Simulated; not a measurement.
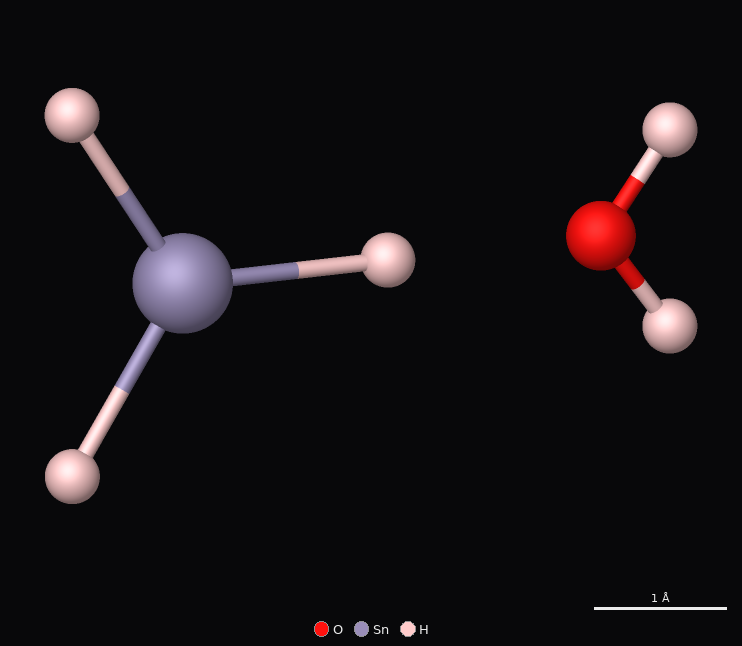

Rendered structure (ball-and-stick style).

Charge +1, singlet. The computed structure is the end point of a PBE0-D4/def2-TZVP optimisation. No frequency run is at hand to confirm it as a minimum.

> What is the molecular formula?

H₅OSn⁺, 7 atoms: 5 hydrogen, 1 oxygen and 1 tin. Judged by distances it falls into 2 fragments: H2O, SnH3.

> How many bonds of each kind are drawn?

3 Sn–H, 2 O–H. Sticks follow a distance rule.

Time and hardware: a run of the PBE0-D4/def2-TZVP calculation behind this (7 atoms in its input) took 18 s of wall time on 2 threads of Intel Xeon 6975P-C. The host was shared with other jobs. The program was a development build.
